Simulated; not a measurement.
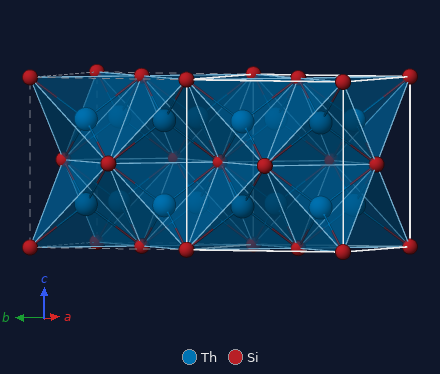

Polyhedra are drawn about Th (bonds: Si–Th below 3.4 Å); other atoms are plain spheres.

The compound is Th2Si (space group Fm-3m, No. 225), taken as the end point of a relaxation with DFT PBEsol, scalar-relativistic, plane waves, PAW; the starting structure was generated, so it need not be a known form of this composition.

Sharing among the drawn polyhedra:

```json
{"site": "Th", "polyhedron": "ThSi4 tetrahedron", "corner-sharing neighbours": "16", "edge-sharing": "6", "face-sharing": "0", "bond (Å)": "3.01"}
```

They form a three-dimensional framework of corner- and edge-sharing tetrahedra.

A run of the PBEsol elastic-constant calculation behind this (3 atoms in its input) took 17 s (wall time) on 4 threads of Intel Xeon 6975P-C (Granite Rapids). The host was shared with other jobs. The program was a development build.
